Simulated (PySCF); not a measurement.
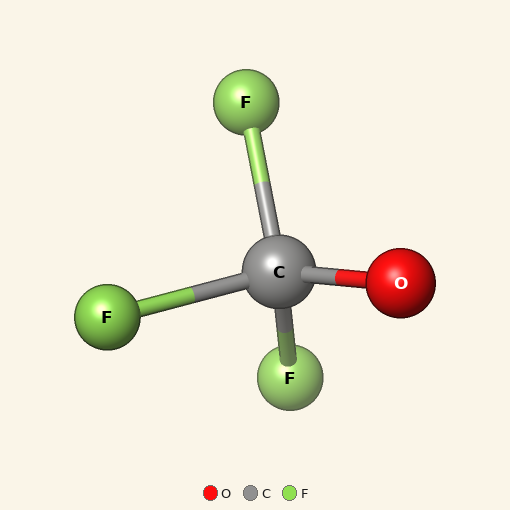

Orthographic view. Depth is shown by fading: the farther an atom, the more it takes the colour of the background. Charge −1, singlet. The computed structure is the end point of a PBE0-D3(BJ)/def2-SVP optimisation. No frequency run is at hand to confirm it as a minimum.

Give the standard InChI.

Answer. InChI=1S/CF3O/c2-1(3,4)5/q-1

The PBE0-D3(BJ)/def2-SVP geometry optimisation behind this (5 atoms in its input) took 13 s of wall time on one thread of Intel Xeon Platinum 8259CL, with a peak memory of 0.31 GiB. The host was shared with other jobs, which can slow a run.
